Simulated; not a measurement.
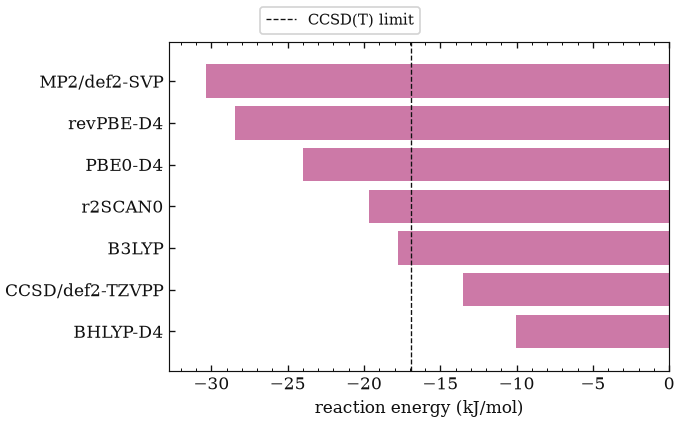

Electronic reaction energy of CH₆BClGe (B[CH2][GeH2][Cl]) → CH₆BClGe (C[B](Cl)[GeH3]) (SMILES in brackets) at several levels (functionals in def2-TZVPP unless a basis is named), isolated molecules at PBE0-D4 triple-zeta geometries, minima by their frequencies, no zero-point or thermal terms. The line is frozen-core CCSD(T) at the basis limit (MP2 extrapolated from triple and quadruple zeta, plus CCSD(T) less MP2 in a smaller set). No dispersion term is added to r2SCAN0 and B3LYP. The distance of MP2/def2-SVP and CCSD/def2-TZVPP to the limit includes basis error.

> What range do the values span, the line included?

From −30.3 kJ/mol (MP2/def2-SVP) to −10.0 kJ/mol (BHLYP-D4).

> Give the values.

| level | kJ/mol | less CCSD(T) limit |
| --- | --- | --- |
| MP2/def2-SVP | −30.3 | −13.4 |
| revPBE-D4 | −28.4 | −11.5 |
| PBE0-D4 | −24.0 | −7.1 |
| r2SCAN0 | −19.7 | −2.7 |
| B3LYP | −17.8 | −0.9 |
| CCSD/def2-TZVPP | −13.5 | 3.4 |
| BHLYP-D4 | −10.0 | 6.9 |
| CCSD(T) limit | −16.9 | 0.0 |

Known limits of this run: no scalar relativity up to krypton; outer-core shells are correlated without core-valence functions, which makes the correlated values less sure; one conformer of each flexible molecule.
